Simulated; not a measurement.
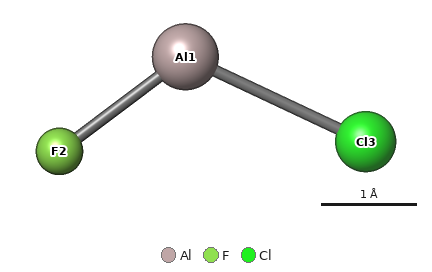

**Figure 1.** The structure (ball-and-stick view, seen on its broad side; atoms are numbered from 1 in the order of the input). Sticks mark near contacts. Bond lengths as drawn: Al–Cl 2.11 Å and Al–F 1.67 Å.

# Single-point calculation, with input and output: AlClF

The run: single-point calculation of AlClF, multiplicity 2. Method and program: CCSD(T)/def2-SVP, UHF.

The geometry was optimised with wB97X-V/def2-SVP.

Input file
```yaml
crystal:
  periodic: [false, false, false]
  atoms:
    - {symbol: Al, position_ang: [0.681139, 0.027585, -0.914240]}
    - {symbol: F, position_ang: [1.388860, -1.287900, -1.652196]}
    - {symbol: Cl, position_ang: [1.054001, 1.938615, -1.717165]}
basis:
  gaussian:
    orbitals: def2-SVP
magnetization:
  spin_polarized: true
  initial_magnetization: 1
scf:
  omitted_lower_state_checks: [cluster_reference, increment]
correlation:
  method: ccsd_t
  frozen_orbitals: {Al: 5, Cl: 5, F: 1}
```

Run on 1 thread of Intel Xeon (Granite Rapids), 32 GiB of memory available, shared host.

Launched with:
```bash
dft run job.yaml --threads 1 --pin off --max-ram 3480MiB --events-out events.jsonl --progress --plain --runs-dir runs
```

What the program printed
```
Functional definition: HF
  name "HF"
  exchange = exact_x
  correlation = 0
these checks for a lower state are left out or cut short: cluster_reference, increment
445 factors; integrals over basis functions are off by at most 7.7e-4 eV
mean field evaluation 1: about -21785.0472 eV, gradient 2.1e1 eV
mean field evaluation 2: about -21785.0699 eV, gradient 2.1e1 eV
mean field evaluation 4: about -21787.2580 eV, gradient 1.8e0 eV
mean field evaluation 8: about -21787.3392 eV, gradient 3.3e-1 eV
mean field evaluation 16: about -21787.3417 eV, gradient 3.4e-6 eV
mean field -21787.34169790 eV, -800.6700394073 hartree, gradient 3.4e-6 eV, S^2 0.752455; 0 other end points of the search recorded, 0 dependent functions left out
11 core orbitals not correlated: weight in the atoms' cores, before any rotation towards them, 1.000 or more for the frozen orbitals, at most 0.000 for the correlated occupied ones
reference -21787.34169790 eV, -800.6700394073 hartree; 9, 8 occupied and 30, 31 virtual orbitals, 445 factors
second order -9.75497127 eV of doubles, -0.00000000 eV of singles
cycle   1  -9.93875183 eV  change   -1.8e-1 eV  update   7.5e-2
cycle   2  -10.12549637 eV  change   -1.9e-1 eV  update   2.4e-2
cycle   3  -10.19015977 eV  change   -6.5e-2 eV  update   1.5e-2
cycle   4  -10.18932999 eV  change    8.3e-4 eV  update   4.3e-3
cycle   5  -10.18605691 eV  change    3.3e-3 eV  update   1.8e-3
cycle   6  -10.18623529 eV  change   -1.8e-4 eV  update   6.5e-4
cycle   7  -10.18638297 eV  change   -1.5e-4 eV  update   2.4e-4
cycle   8  -10.18643485 eV  change   -5.2e-5 eV  update   9.8e-5
cycle   9  -10.18645679 eV  change   -2.2e-5 eV  update   3.6e-5
cycle  10  -10.18644861 eV  change    8.2e-6 eV  update   1.3e-5
perturbative correction -0.17648217 eV, -0.0064856001 hartree
Total energy: -21797.70462868 eV, -801.0508700890 hartree
Checks for a lower state left out: cluster_reference, increment
```

Results in brief

```csv
quantity,value
outcome,converged
total energy,−801.050870 hartree
SCF energy,−800.670039 hartree
MP2 energy,−801.028528 hartree
CCSD energy,−801.044384 hartree
correlation energy,−0.380831 hartree
(T) correction,−0.006486 hartree
basis functions,50
T1 diagnostic,0.015
⟨S²⟩,0.752
SCF solution under orbital rotations,stable
wall time,1 s
peak memory,0.13 GiB
```
